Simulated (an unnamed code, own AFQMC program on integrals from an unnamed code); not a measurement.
# The sulfur atom (triplet): quantum Monte Carlo beside coupled cluster, 6-31G, part 2 of 2

unnamed code, Gaussian basis, and an in-house AFQMC program on its integrals; all values are calculated; 6-31G, frozen cores. Earlier steps stand in the parts before.

### Step 14. Phaseless AFQMC, CISD trial on UHF

It reads the integrals that the CCSD(T) run on this determinant wrote.

The run is started by

```bash
$ afqmc ham --method phaseless --trial cisd --walkers 4000 --populations 20 --least-time 60 --time-step 0.005 --steps-per-block 50 --equilibration-blocks 28 --max-blocks 4000 --target-error 9e-05 --factor-cut 1e-05 --start spin_pure --seed 871 --release-times 0.24,0.5,1,1.5 --release-step 0.02 --release-every 3 --taylor-order 6
```

The log of the run:

```text
orbitals 8  electrons 4 2  factors 29 of 59
reference energy -397.47141421 Eh
CCSD correlation -0.02291625 Eh in 8 cycles, weight of the determinant in the CISD state 0.9853
energy of the start -397.494326 Eh
 block  time / (1/Eh)  mean weight  energy / Eh
     1     0.250  1.0000  -397.494311
     2     0.500  1.0000  -397.494351
     3     0.750  0.9999  -397.494406
     4     1.000  0.9999  -397.494446
     5     1.250  1.0000  -397.494494
     6     1.500  1.0000  -397.494523
     7     1.750  1.0000  -397.494528
     8     2.000  1.0001  -397.494543
     9     2.250  1.0000  -397.494550
    10     2.500  1.0000  -397.494541
    11     2.750  1.0000  -397.494562
    12     3.000  1.0000  -397.494521
    13     3.250  1.0000  -397.494540
    14     3.500  1.0000  -397.494507
    15     3.750  0.9999  -397.494532
    16     4.000  0.9999  -397.494533
    17     4.250  1.0000  -397.494532
    18     4.500  1.0000  -397.494562
    19     4.750  1.0000  -397.494552
    20     5.000  1.0000  -397.494563
    21     5.250  1.0000  -397.494555
    22     5.500  1.0001  -397.494574
    23     5.750  1.0000  -397.494579
    24     6.000  1.0000  -397.494589
    25     6.250  0.9997  -397.494606
    26     6.500  1.0000  -397.494602
    27     6.750  0.9999  -397.494575
    28     7.000  0.9999  -397.494605
    29     7.250  1.0000  -397.494572
    30     7.500  1.0001  -397.494540
    31     7.750  1.0001  -397.494549
    32     8.000  0.9999  -397.494532
    33     8.250  1.0000  -397.494556
    34     8.500  1.0000  -397.494615
    35     8.750  1.0000  -397.494542
    36     9.000  1.0000  -397.494553
    37     9.250  1.0001  -397.494537
    38     9.500  1.0000  -397.494516
    39     9.750  1.0000  -397.494530
    40    10.000  1.0000  -397.494510
    41    10.250  1.0000  -397.494544
    42    10.500  1.0000  -397.494585
    43    10.750  1.0001  -397.494551
    44    11.000  1.0000  -397.494584
    45    11.250  1.0000  -397.494586
    46    11.500  0.9998  -397.494597
    47    11.750  1.0000  -397.494643
    48    12.000  1.0000  -397.494563
    49    12.250  1.0001  -397.494548
    50    12.500  1.0001  -397.494558
    51    12.750  0.9999  -397.494619
    52    13.000  0.9999  -397.494610
    53    13.250  0.9999  -397.494634
    54    13.500  0.9998  -397.494590
    55    13.750  0.9998  -397.494600
    56    14.000  1.0000  -397.494572
    57    14.250  1.0000  -397.494606
    58    14.500  1.0000  -397.494611
    59    14.750  1.0001  -397.494546
    60    15.000  1.0001  -397.494612
    61    15.250  0.9999  -397.494573
    62    15.500  1.0001  -397.494604
    63    15.750  1.0000  -397.494585
    64    16.000  1.0001  -397.494558
    65    16.250  1.0000  -397.494536
    66    16.500  1.0000  -397.494511
    67    16.750  0.9999  -397.494546
    68    17.000  1.0000  -397.494536
    69    17.250  1.0000  -397.494549
    70    17.500  1.0000  -397.494552
    71    17.750  1.0000  -397.494557
    72    18.000  0.9999  -397.494604
    73    18.250  0.9999  -397.494568
    74    18.500  1.0001  -397.494536
    75    18.750  0.9999  -397.494563
    76    19.000  1.0001  -397.494528
    77    19.250  0.9999  -397.494572
    78    19.500  1.0001  -397.494550
error from the spread of 20 populations
released: time / (1/Eh)  energy / Eh  error  mean overlap
  0.24  -397.494567  0.000007  0.9994
  0.50  -397.494566  0.000006  0.9996
  1.00  -397.494564  0.000006  0.9978
  1.50  -397.494558  0.000005  0.9974
energy -397.494567 +/- 0.000008 Eh
```

Energy -10816.3782 ± 0.0002 eV. Caveats: constraint bias not in the error.

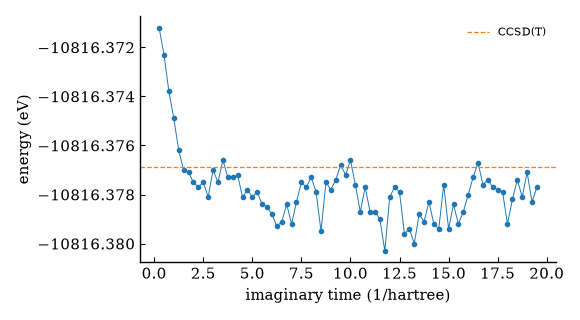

Block energies along the walk.

### Step 15. Phaseless AFQMC, single-determinant trial on UHF

It reads the integrals that the CCSD(T) run on this determinant wrote.

The run is started by

```bash
$ afqmc ham --method phaseless --trial hf --walkers 4000 --populations 20 --least-time 40 --time-step 0.005 --steps-per-block 20 --equilibration-blocks 112 --max-blocks 4000 --target-error 0.00045 --factor-cut 1e-05 --start spin_pure --seed 3527 --taylor-order 6
```

The log of the run:

```text
orbitals 8  electrons 4 2  factors 29 of 59
reference energy -397.47141421 Eh
CCSD correlation -0.02291625 Eh in 8 cycles, weight of the determinant in the CISD state 0.9853
energy of the start -397.471441 Eh
 block  time / (1/Eh)  mean weight  energy / Eh
     1     0.100  1.0001  -397.474941
     2     0.200  1.0001  -397.477927
     3     0.300  1.0002  -397.480583
     4     0.400  1.0002  -397.482591
     5     0.500  1.0001  -397.484218
     6     0.600  1.0000  -397.485730
     7     0.700  1.0001  -397.486956
     8     0.800  1.0001  -397.487974
     9     0.900  1.0001  -397.488559
    10     1.000  1.0001  -397.489563
    13     1.300  1.0000  -397.490862
    17     1.700  1.0000  -397.492522
    21     2.100  1.0000  -397.493216
    25     2.500  1.0000  -397.494659
    29     2.900  1.0001  -397.494307
    33     3.300  1.0000  -397.493926
    37     3.700  1.0000  -397.494370
    41     4.100  0.9999  -397.494143
    45     4.500  1.0000  -397.493472
    49     4.900  1.0000  -397.494601
    53     5.300  1.0000  -397.494760
    57     5.700  1.0000  -397.494921
    61     6.100  1.0000  -397.494535
    65     6.500  0.9999  -397.495024
    69     6.900  1.0000  -397.494915
    73     7.300  1.0001  -397.494749
    77     7.700  0.9999  -397.494438
    81     8.100  1.0000  -397.495215
    85     8.500  0.9999  -397.495116
    89     8.900  1.0000  -397.495163
    93     9.300  0.9999  -397.495134
    97     9.700  0.9999  -397.495139
   101    10.100  1.0000  -397.494763
   105    10.500  1.0000  -397.494512
   109    10.900  1.0001  -397.494740
   113    11.300  1.0002  -397.494194
   117    11.700  0.9999  -397.494530
   121    12.100  1.0000  -397.495138
   125    12.500  1.0001  -397.494409
   129    12.900  1.0000  -397.494398
   133    13.300  0.9998  -397.494172
   137    13.700  1.0002  -397.494468
   141    14.100  0.9999  -397.494105
   145    14.500  1.0000  -397.493368
   149    14.900  0.9999  -397.493558
   153    15.300  0.9998  -397.493923
   157    15.700  1.0000  -397.493589
   161    16.100  0.9999  -397.494031
   165    16.500  1.0001  -397.494477
   169    16.900  1.0001  -397.493940
   173    17.300  1.0000  -397.494102
   177    17.700  1.0001  -397.494459
   181    18.100  1.0000  -397.493372
   185    18.500  1.0000  -397.493292
   189    18.900  1.0000  -397.493445
error from the spread of 20 populations
energy -397.494068 +/- 0.000214 Eh
```

Energy -10816.3646 ± 0.0058 eV. Caveats: constraint bias not in the error.

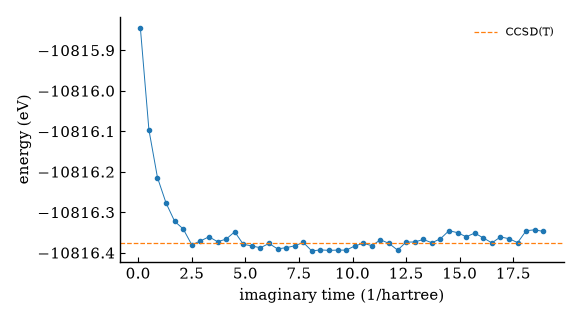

Block energies along the walk.

### Step 16. Free-projection AFQMC, CISD trial on UHF

It reads the integrals that the CCSD(T) run on this determinant wrote.

The run is started by

```bash
$ afqmc ham --method free --trial cisd --walkers 4000 --time-step 0.03 --max-blocks 4000 --target-error 0.00018 --factor-cut 1e-05 --seed 6212 --times 0,0.3,0.6,1.2,1.8,2.4,3.6,4.8,6 --taylor-order 8
```

The log of the run:

```text
orbitals 8  electrons 4 2  factors 29 of 59
reference energy -397.47141421 Eh
CCSD correlation -0.02291625 Eh in 8 cycles, weight of the determinant in the CISD state 0.9853
repeat  energy at the last time / Eh  error
    10  -397.494563  0.000005
    20  -397.494565  0.000004
    30  -397.494566  0.000004
time / (1/Eh)  energy / Eh  error  mean overlap
  0.00  -397.494328  0.000001  1.0149
  0.30  -397.494451  0.000002  1.0151
  0.60  -397.494503  0.000003  1.0156
  1.20  -397.494541  0.000003  1.0150
  1.80  -397.494552  0.000003  1.0156
  2.40  -397.494558  0.000004  1.0169
  3.60  -397.494563  0.000004  1.0163
  4.80  -397.494557  0.000004  1.0166
  6.00  -397.494565  0.000003  1.0145
energy -397.494565 +/- 0.000003 Eh
```

Hardware: 1 × NVIDIA H100 80GB HBM3 with 2 threads of AMD EPYC 7R13 (Zen 3), shared host.

Energy -10816.3781 ± 0.0001 eV. Caveats: remainder of the start not in the error.

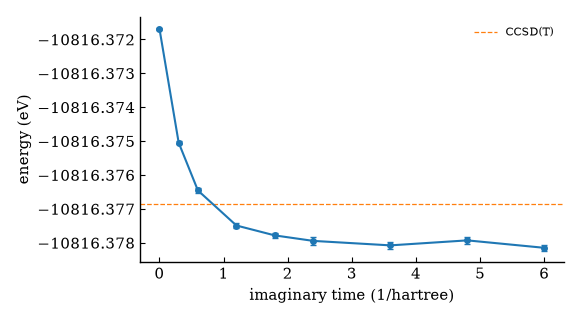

Energy against projection time, with error bars.

### Step 17. AFQMC on the ladder

The full CI on restricted orbitals is not used as the yardstick for these unrestricted rows.

On the UHF determinant, counted from CCSDTQ (a yardstick, not exact):

```
                                                              level  energy (eV)  from CCSDTQ (kJ/mol)  statistical error (kJ/mol)
                                                                 HF  -10815.7482                 +60.8                                  
                                                                MP2  -10816.2295                 +14.3                                  
                                                               CCSD  -10816.3718                  +0.6                                  
                                                            CCSD(T)  -10816.3769                  +0.1                                  
                                                           CCSDT(Q)  -10816.3781                   0.0                                  
                                                             CCSDTQ  -10816.3781                   0.0                                  
              Phaseless AFQMC, CISD trial, step 0.005, 4000 walkers  -10816.3782                   0.0                         0.0
Phaseless AFQMC, single-determinant trial, step 0.005, 4000 walkers  -10816.3646                  +1.3                         0.6
         Free-projection AFQMC, CISD trial, step 0.03, 4000 walkers  -10816.3781                   0.0                         0.0
```

The functionals' totals stand on their own zeros and serve differences with other points: PBE -10827.566 eV; r2SCAN -10831.570 eV; PBE0 -10828.586 eV; B3LYP -10832.871 eV; wB97M-V -10831.819 eV; B2PLYP -10828.160 eV.

### Step 18. Summary of results

What follows sums up all 2 parts.

```
                                                    quantity              value
                                  CCSD(T) on UHF from CCSDTQ        +0.1 kJ/mol
              Phaseless AFQMC, CISD trial on UHF from CCSDTQ   0.0 ± 0.0 kJ/mol
Phaseless AFQMC, single-determinant trial on UHF from CCSDTQ  +1.3 ± 0.6 kJ/mol
        Free-projection AFQMC, CISD trial on UHF from CCSDTQ   0.0 ± 0.0 kJ/mol
```

What this shows: On UHF the phaseless walk with the CISD trial lies 0.0 kJ/mol from CCSDTQ, within three error bars. Free projection has no constraint; at the last time it gives 0.0 ± 0.0 kJ/mol, and from a start that isn't spin pure other spins can mix in. Error bars are statistical and leave out the constraint, the time step and what remains of the start.
